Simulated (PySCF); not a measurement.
# Geometry relaxation, with input and output: C4H13GeO4 (charge −1) (part 1 of 2)

System: C4H13GeO4, charge −1, SMILES C[O][GeH-]([O]C)([O]C)[O]C.
Method: PBE0-D3(BJ)/ma-def2-SVP geometry optimisation, gas phase (PySCF 2.14.0).

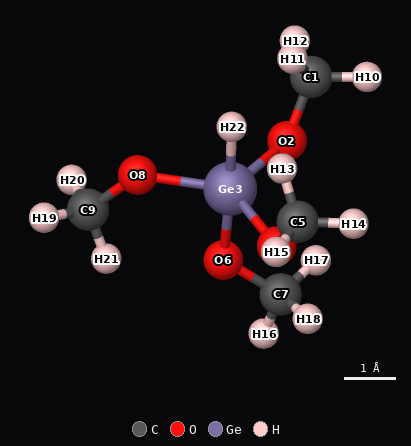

The structure as given in the input (ball-and-stick view, seen at a tilt; atoms are numbered from 1 in the order of the input). Sticks mark near contacts.

**Input**
```
{"job": {"xc": "PBE0", "basis": "ma-def2-SVP", "d3": "d3bj", "grid": 1, "kind": "geom"}, "charge": -1, "multiplicity": 1}
C     -1.073574    -0.097247     2.662912
O     -0.008699    -0.054184     1.793527
Ge    -0.265670     0.266943    -0.076474
O     -0.499274    -1.303184    -1.163968
C     -1.748138    -1.829870    -1.389580
O      1.550680     0.193348    -0.357732
C      2.286428    -0.938487    -0.024052
O     -0.384713     1.986443    -0.737683
C      0.641730     2.802458    -1.201332
H     -1.145774    -1.087660     3.138617
H     -2.028874     0.099886     2.148626
H     -0.954810     0.659857     3.451988
H     -2.539605    -1.212810    -0.930995
H     -1.825673    -2.843497    -0.966624
H     -1.950651    -1.888153    -2.469313
H      3.339880    -0.729719    -0.260123
H      2.202389    -1.172380     1.041236
H      1.962031    -1.813012    -0.596057
H      0.289906     3.341008    -2.093212
H      0.921461     3.541727    -0.438117
H      1.530040     2.227929    -1.462185
H     -1.850922     0.401622     0.113916
```

The first line tells a small driver script what to run in PySCF; the rest is the geometry in Å.

Launch command:
```bash
OMP_NUM_THREADS=1 python <driver script> task.json out
```

**What the program printed**
```
step   0  E = -2536.86485268  max force = 0.016961
step   1  E = -2536.86685288  max force = 0.018770
step   2  E = -2536.86859195  max force = 0.005790
step   3  E = -2536.86811559  max force = 0.005859
step   4  E = -2536.86906384  max force = 0.001679
step   5  E = -2536.86877621  max force = 0.002972
step   6  E = -2536.86910256  max force = 0.001288
step   7  E = -2536.86915742  max force = 0.000600
step   8  E = -2536.86918451  max force = 0.000585
step   9  E = -2536.86923882  max force = 0.000475
step  10  E = -2536.86927614  max force = 0.000807
step  11  E = -2536.86929706  max force = 0.001132
step  12  E = -2536.86937447  max force = 0.001532
step  13  E = -2536.86950383  max force = 0.001669
step  14  E = -2536.86962449  max force = 0.001464
step  15  E = -2536.86974825  max force = 0.000660
step  16  E = -2536.86976515  max force = 0.000398
step  17  E = -2536.86977252  max force = 0.000298
optimisation converged
```

**Trajectory as extended XYZ (Å, eV, eV/Å), 18 frames, from step=0 to step=17**
```
22
Properties=species:S:1:pos:R:3:forces:R:3 step=0 energy=-69031.60879
C    -1.0736   -0.0973    2.6629    0.3503   0.0055  -0.4360
O    -0.0087   -0.0542    1.7935    0.3025   0.1334  -0.8722
Ge   -0.2657    0.2669   -0.0765   -0.4819  -0.5440   0.3066
O    -0.4993   -1.3032   -1.1640    0.5496   0.7162   0.4072
C    -1.7481   -1.8299   -1.3896    0.4330   0.2755   0.1700
O     1.5507    0.1933   -0.3577   -0.3267   0.0961   0.0180
C     2.2864   -0.9385   -0.0240   -0.2842   0.6068  -0.2091
O    -0.3847    1.9864   -0.7377    0.1545  -0.1112  -0.0144
C     0.6417    2.8025   -1.2013   -0.4655  -0.3750   0.1779
H    -1.1458   -1.0877    3.1386   -0.1214  -0.2539   0.2402
H    -2.0289    0.0999    2.1486   -0.3667   0.0482  -0.0534
H    -0.9548    0.6599    3.4520   -0.0756   0.1866   0.3278
H    -2.5396   -1.2128   -0.9310   -0.3388   0.1076   0.0972
H    -1.8257   -2.8435   -0.9666   -0.1527  -0.3417   0.0683
H    -1.9506   -1.8881   -2.4693   -0.1872  -0.0925  -0.3224
H     3.3399   -0.7297   -0.2601    0.3001  -0.0777  -0.0103
H     2.2024   -1.1724    1.0412    0.0241  -0.1402   0.4419
H     1.9620   -1.8130   -0.5961   -0.0817  -0.3886  -0.2144
H     0.2899    3.3410   -2.0932   -0.0052   0.2357  -0.2366
H     0.9215    3.5417   -0.4381    0.1678   0.3045   0.1720
H     1.5300    2.2279   -1.4622    0.4551  -0.1766  -0.1232
H    -1.8509    0.4016    0.1139    0.1503  -0.2146   0.0648
22
Properties=species:S:1:pos:R:3:forces:R:3 step=1 energy=-69031.66321
C    -1.0571   -0.1798    2.6449   -0.0727   0.0213   0.0077
O    -0.0369   -0.0876    1.7242    0.0338  -0.1602   0.9146
Ge   -0.3433    0.2693   -0.0355    0.0883   0.9188  -0.2159
O    -0.4728   -1.1146   -1.1859   -0.3180  -0.9652  -0.7051
C    -1.6807   -1.7158   -1.4782   -0.0115   0.0016   0.0425
O     1.4779    0.2433   -0.2921    0.3758  -0.0971   0.0265
C     2.2214   -0.8764    0.0270   -0.0237   0.0715   0.0051
O    -0.4125    1.9750   -0.7202   -0.0431   0.0468   0.0193
C     0.6560    2.7281   -1.1827    0.0051   0.1179  -0.0467
H    -1.0964   -1.1845    3.1206    0.0329   0.0232  -0.0216
H    -2.0588    0.0021    2.1898    0.0572  -0.0203   0.0247
H    -0.9375    0.5643    3.4626    0.0200  -0.0331  -0.0278
H    -2.5434   -1.1833   -1.0168    0.0403  -0.0189  -0.0208
H    -1.7207   -2.7660   -1.1124    0.0355   0.0345  -0.0261
H    -1.8661   -1.7435   -2.5728    0.0435   0.0084   0.0196
H     3.2911   -0.6829   -0.2011   -0.0090  -0.0170  -0.0022
H     2.1527   -1.1378    1.1047    0.0006   0.0077  -0.0379
H     1.9128   -1.7723   -0.5533    0.0018   0.0249   0.0060
H     0.3462    3.2947   -2.0876    0.0101   0.0040   0.0315
H     0.9834    3.4782   -0.4287    0.0046  -0.0271  -0.0275
H     1.5389    2.1173   -1.4407   -0.0538  -0.0040   0.0265
H    -1.9040    0.3319    0.2013   -0.2175   0.0623   0.0078
22
Properties=species:S:1:pos:R:3:forces:R:3 step=2 energy=-69031.71054
C    -1.0495   -0.1832    2.6714    0.0234  -0.0012  -0.1218
O    -0.0253   -0.0889    1.7565    0.0118   0.0264   0.0270
Ge   -0.3150    0.2857   -0.0539   -0.1000  -0.0600  -0.0014
O    -0.4961   -1.1604   -1.2261    0.1449   0.0296   0.0468
C    -1.7119   -1.7458   -1.5066    0.1125   0.1194   0.0856
O     1.5255    0.2292   -0.2747   -0.2978   0.1703  -0.1270
C     2.2446   -0.9007    0.0555   -0.0057  -0.1167   0.0228
O    -0.4055    2.0004   -0.7292    0.0883  -0.0991   0.0343
C     0.6427    2.7786   -1.1983    0.0281   0.0104   0.0135
H    -1.0837   -1.1897    3.1414   -0.0108  -0.0121   0.0097
H    -2.0490   -0.0027    2.2158   -0.0195   0.0017  -0.0038
H    -0.9292    0.5556    3.4920   -0.0085   0.0098   0.0104
H    -2.5660   -1.2013   -1.0468   -0.0255   0.0104   0.0115
H    -1.7579   -2.7932   -1.1373   -0.0079  -0.0119   0.0026
H    -1.8953   -1.7770   -2.6007   -0.0227   0.0007  -0.0206
H     3.3212   -0.7273   -0.1535   -0.0196   0.0198  -0.0103
H     2.1515   -1.1634    1.1298   -0.0057   0.0140  -0.0185
H     1.9303   -1.7886   -0.5327    0.0068   0.0089   0.0075
H     0.3113    3.3565   -2.0873    0.0046  -0.0204   0.0173
H     0.9762    3.5191   -0.4390    0.0019  -0.0200  -0.0035
H     1.5252    2.1799   -1.4790    0.0321  -0.0139  -0.0103
H    -1.8936    0.3769    0.1698    0.0695  -0.0661   0.0282
22
Properties=species:S:1:pos:R:3:forces:R:3 step=3 energy=-69031.69757
C    -1.1227   -0.1804    2.6797    0.0264  -0.0178  -0.0633
O    -0.0724   -0.0813    1.7972    0.2528   0.0383  -0.2107
Ge   -0.3328    0.2883   -0.0253   -0.0594   0.0239  -0.1614
O    -0.4782   -1.1690   -1.1945    0.0246   0.1141   0.1387
C    -1.6882   -1.7645   -1.4679    0.0363   0.0434   0.0516
O     1.4897    0.2767   -0.3256   -0.0875  -0.2288   0.3013
C     2.2423   -0.8428   -0.0354    0.0444  -0.0939   0.0097
O    -0.3762    1.9966   -0.7093   -0.1683   0.0469   0.0502
C     0.7030    2.7377   -1.1695    0.0310   0.0440  -0.0411
H    -1.1633   -1.1852    3.1531   -0.0095  -0.0059   0.0039
H    -2.1095   -0.0104    2.1932   -0.0171   0.0043  -0.0058
H    -1.0341    0.5627    3.5006   -0.0085   0.0095   0.0057
H    -2.5454   -1.2265   -1.0053   -0.0267  -0.0058   0.0005
H    -1.7234   -2.8115   -1.0962   -0.0233  -0.0236  -0.0003
H    -1.8772   -1.7997   -2.5613   -0.0270  -0.0030  -0.0167
H     3.3044   -0.6459   -0.2911    0.0052   0.0035   0.0105
H     2.2010   -1.1130    1.0396    0.0134  -0.0101   0.0140
H     1.9196   -1.7322   -0.6159   -0.0040   0.0174   0.0116
H     0.4016    3.3224   -2.0637   -0.0327   0.0113   0.0081
H     1.0540    3.4678   -0.4089   -0.0075   0.0001   0.0133
H     1.5677    2.1074   -1.4381   -0.0409   0.0425  -0.0080
H    -1.9096    0.3624    0.2118    0.0785  -0.0104  -0.1119
22
Properties=species:S:1:pos:R:3:forces:R:3 step=4 energy=-69031.72338
C    -1.0876   -0.1855    2.6567   -0.0073  -0.0142  -0.0119
O    -0.0416   -0.0812    1.7703    0.0797   0.0435  -0.0655
Ge   -0.3230    0.2932   -0.0409    0.0032   0.0098  -0.0723
O    -0.4654   -1.1613   -1.2009   -0.0486   0.0256   0.0407
C    -1.6794   -1.7519   -1.4664    0.0003   0.0068   0.0081
O     1.5005    0.2495   -0.3039    0.0030   0.0022   0.0864
C     2.2265   -0.8842    0.0043    0.0325  -0.0373  -0.0006
O    -0.3903    2.0049   -0.7161   -0.0367   0.0025   0.0287
C     0.6715    2.7694   -1.1793    0.0038  -0.0018   0.0079
H    -1.1251   -1.1920    3.1273   -0.0066  -0.0038   0.0056
H    -2.0769   -0.0156    2.1745   -0.0050  -0.0004   0.0081
H    -0.9979    0.5555    3.4798   -0.0098   0.0028   0.0087
H    -2.5324   -1.2082   -1.0015   -0.0091  -0.0110  -0.0045
H    -1.7193   -2.7978   -1.0908   -0.0109  -0.0108  -0.0029
H    -1.8757   -1.7904   -2.5588   -0.0183  -0.0042  -0.0074
H     3.2969   -0.7071   -0.2300    0.0006   0.0040   0.0044
H     2.1586   -1.1511    1.0789    0.0001   0.0053   0.0017
H     1.8990   -1.7687   -0.5806   -0.0069   0.0158   0.0042
H     0.3498    3.3547   -2.0661   -0.0061   0.0028   0.0049
H     1.0140    3.5004   -0.4157    0.0005  -0.0048   0.0055
H     1.5461    2.1592   -1.4607   -0.0010  -0.0070  -0.0046
H    -1.8978    0.3680    0.1869    0.0427  -0.0259  -0.0452
22
Properties=species:S:1:pos:R:3:forces:R:3 step=5 energy=-69031.71555
C    -1.0633   -0.2072    2.6317   -0.0182  -0.0257   0.0007
O    -0.0230   -0.0922    1.7388   -0.0905   0.0145   0.0853
Ge   -0.3213    0.2800   -0.0658   -0.0212   0.1176   0.0502
O    -0.5027   -1.1695   -1.2214    0.1528  -0.0353  -0.0237
C    -1.7305   -1.7425   -1.4668    0.0183  -0.0096  -0.0026
O     1.5094    0.2691   -0.2787   -0.0211  -0.1483  -0.1284
C     2.2491   -0.8514    0.0480    0.0042  -0.0121  -0.0023
O    -0.3891    1.9942   -0.7290   -0.0492   0.0142  -0.0259
C     0.6770    2.7567   -1.1846    0.0116   0.0137  -0.0035
H    -1.0895   -1.2142    3.1024   -0.0013  -0.0017   0.0039
H    -2.0577   -0.0466    2.1564    0.0055  -0.0003   0.0040
H    -0.9777    0.5339    3.4555    0.0015  -0.0006  -0.0014
H    -2.5683   -1.1898   -0.9849    0.0136   0.0072   0.0036
H    -1.7798   -2.7893   -1.0939    0.0120   0.0106  -0.0028
H    -1.9501   -1.7756   -2.5553    0.0097   0.0078   0.0050
H     3.3218   -0.6534   -0.1577   -0.0050  -0.0037  -0.0089
H     2.1576   -1.1198    1.1204   -0.0063   0.0080  -0.0130
H     1.9523   -1.7401   -0.5460    0.0084  -0.0168  -0.0033
H     0.3582    3.3535   -2.0647   -0.0068   0.0085   0.0028
H     1.0247    3.4767   -0.4129    0.0067  -0.0079  -0.0015
H     1.5472    2.1429   -1.4731   -0.0063   0.0176  -0.0016
H    -1.8938    0.3444    0.1486   -0.0184   0.0424   0.0636
22
Properties=species:S:1:pos:R:3:forces:R:3 step=6 energy=-69031.72443
C    -1.0731   -0.1939    2.6443   -0.0100  -0.0198  -0.0056
O    -0.0306   -0.0855    1.7533   -0.0248   0.0304   0.0227
Ge   -0.3228    0.2871   -0.0541    0.0057   0.0463  -0.0077
O    -0.4833   -1.1654   -1.2118    0.0390  -0.0092   0.0042
C    -1.7041   -1.7478   -1.4683    0.0162  -0.0002   0.0029
O     1.5050    0.2578   -0.2905   -0.0104  -0.0662  -0.0314
C     2.2370   -0.8702    0.0266    0.0098  -0.0147  -0.0024
O    -0.3918    2.0002   -0.7218   -0.0375   0.0035   0.0020
C     0.6723    2.7637   -1.1803    0.0141   0.0091  -0.0013
H    -1.1053   -1.2004    3.1156   -0.0026  -0.0014   0.0034
H    -2.0655   -0.0282    2.1668    0.0017  -0.0008   0.0048
H    -0.9841    0.5474    3.4674   -0.0024  -0.0001   0.0010
H    -2.5505   -1.1994   -0.9967    0.0043   0.0001   0.0015
H    -1.7493   -2.7939   -1.0930    0.0029   0.0032  -0.0030
H    -1.9111   -1.7850   -2.5590   -0.0005   0.0035   0.0015
H     3.3090   -0.6832   -0.1922   -0.0028   0.0004  -0.0027
H     2.1561   -1.1386    1.0999   -0.0036   0.0066  -0.0055
H     1.9245   -1.7558   -0.5641    0.0001  -0.0044  -0.0011
H     0.3528    3.3542   -2.0644   -0.0051   0.0063   0.0033
H     1.0163    3.4897   -0.4126    0.0040  -0.0062   0.0016
H     1.5452    2.1516   -1.4640   -0.0049   0.0075  -0.0025
H    -1.8962    0.3554    0.1658    0.0069   0.0060   0.0141
22
Properties=species:S:1:pos:R:3:forces:R:3 step=7 energy=-69031.72593
C    -1.0783   -0.1893    2.6447   -0.0002  -0.0158  -0.0051
O    -0.0328   -0.0797    1.7570   -0.0090   0.0308   0.0208
Ge   -0.3201    0.2911   -0.0520    0.0084   0.0090  -0.0074
O    -0.4740   -1.1630   -1.2085   -0.0071  -0.0160  -0.0039
C    -1.6925   -1.7497   -1.4661    0.0096  -0.0016   0.0021
O     1.5066    0.2506   -0.2958   -0.0083  -0.0075  -0.0074
C     2.2334   -0.8818    0.0189    0.0003  -0.0057  -0.0028
O    -0.3939    2.0046   -0.7177   -0.0056  -0.0028   0.0037
C     0.6684    2.7706   -1.1767    0.0138   0.0067   0.0025
H    -1.1106   -1.1954    3.1171    0.0016   0.0003  -0.0012
H    -2.0696   -0.0260    2.1643    0.0022   0.0002  -0.0009
H    -0.9939    0.5529    3.4676    0.0005  -0.0006  -0.0015
H    -2.5412   -1.2045   -0.9952    0.0018   0.0006   0.0022
H    -1.7344   -2.7959   -1.0909    0.0029   0.0010  -0.0026
H    -1.8989   -1.7878   -2.5570    0.0004   0.0033   0.0004
H     3.3055   -0.7011   -0.2048   -0.0025   0.0019  -0.0008
H     2.1552   -1.1481    1.0928   -0.0003   0.0015   0.0003
H     1.9129   -1.7659   -0.5696   -0.0013   0.0002   0.0002
H     0.3459    3.3635   -2.0581   -0.0017   0.0039   0.0046
H     1.0137    3.4944   -0.4076    0.0045  -0.0041   0.0016
H     1.5413    2.1602   -1.4643   -0.0021   0.0027  -0.0037
H    -1.8925    0.3600    0.1690   -0.0078  -0.0081  -0.0010
22
Properties=species:S:1:pos:R:3:forces:R:3 step=8 energy=-69031.72666
C    -1.0817   -0.1888    2.6426   -0.0006  -0.0133  -0.0006
O    -0.0345   -0.0715    1.7581   -0.0037   0.0301   0.0002
Ge   -0.3210    0.2943   -0.0526    0.0118   0.0027  -0.0022
O    -0.4701   -1.1617   -1.2087   -0.0188  -0.0070   0.0027
C    -1.6862   -1.7531   -1.4642    0.0021  -0.0041  -0.0018
O     1.5047    0.2505   -0.2983    0.0079   0.0031   0.0010
C     2.2287   -0.8841    0.0151    0.0007   0.0006  -0.0049
O    -0.3932    2.0093   -0.7149    0.0005  -0.0024  -0.0032
C     0.6709    2.7745   -1.1722    0.0037   0.0016   0.0112
H    -1.1065   -1.1944    3.1165    0.0004  -0.0004  -0.0004
H    -2.0727   -0.0348    2.1586   -0.0010   0.0008   0.0005
H    -1.0064    0.5555    3.4645   -0.0008  -0.0008   0.0003
H    -2.5358   -1.2134   -0.9886   -0.0015  -0.0003   0.0009
H    -1.7218   -2.8008   -1.0924    0.0016  -0.0007  -0.0023
H    -1.8962   -1.7885   -2.5545   -0.0023   0.0014  -0.0009
H     3.3007   -0.7062   -0.2110    0.0005  -0.0004   0.0005
H     2.1518   -1.1496    1.0892    0.0010  -0.0001   0.0022
H     1.9041   -1.7673   -0.5725   -0.0005   0.0011   0.0008
H     0.3464    3.3777   -2.0457   -0.0036   0.0026   0.0044
H     1.0241    3.4889   -0.3979    0.0050  -0.0047   0.0016
H     1.5392    2.1630   -1.4706   -0.0014  -0.0004  -0.0035
H    -1.8941    0.3601    0.1666   -0.0009  -0.0094  -0.0067
22
Properties=species:S:1:pos:R:3:forces:R:3 step=9 energy=-69031.72814
C    -1.0930   -0.1892    2.6336    0.0006  -0.0072   0.0067
O    -0.0402   -0.0500    1.7590    0.0175   0.0161  -0.0244
Ge   -0.3196    0.3001   -0.0563   -0.0082  -0.0077   0.0163
O    -0.4651   -1.1601   -1.2111   -0.0143   0.0000   0.0067
C    -1.6777   -1.7609   -1.4591   -0.0051  -0.0052  -0.0049
O     1.5053    0.2513   -0.3035    0.0096   0.0153   0.0106
C     2.2257   -0.8865    0.0078   -0.0083   0.0141  -0.0041
O    -0.3908    2.0188   -0.7071    0.0181  -0.0056  -0.0229
C     0.6770    2.7835   -1.1585   -0.0151  -0.0038   0.0244
H    -1.0977   -1.1930    3.1118   -0.0004  -0.0007  -0.0015
H    -2.0827   -0.0611    2.1395   -0.0016   0.0023  -0.0007
H    -1.0443    0.5603    3.4528    0.0006  -0.0014   0.0010
H    -2.5272   -1.2346   -0.9682   -0.0020   0.0012  -0.0002
H    -1.6982   -2.8126   -1.0977    0.0009  -0.0009  -0.0012
H    -1.9008   -1.7874   -2.5472   -0.0022   0.0001  -0.0016
H     3.2971   -0.7131   -0.2230    0.0029  -0.0026   0.0017
H     2.1520   -1.1499    1.0827    0.0026  -0.0035   0.0046
H     1.8940   -1.7685   -0.5774    0.0013  -0.0001   0.0009
H     0.3444    3.4195   -2.0053   -0.0028   0.0018   0.0042
H     1.0556    3.4665   -0.3683    0.0075  -0.0051   0.0008
H     1.5305    2.1702   -1.4932    0.0024  -0.0033  -0.0059
H    -1.8940    0.3564    0.1557   -0.0042  -0.0037  -0.0105
```

Cost: the PBE0-D3(BJ)/ma-def2-SVP geometry optimisation behind this (22 atoms in its input) took 10 min of wall time on one thread of Arm Neoverse V2, with a peak memory of 1.3 GiB. The host was shared, so the time is rough.
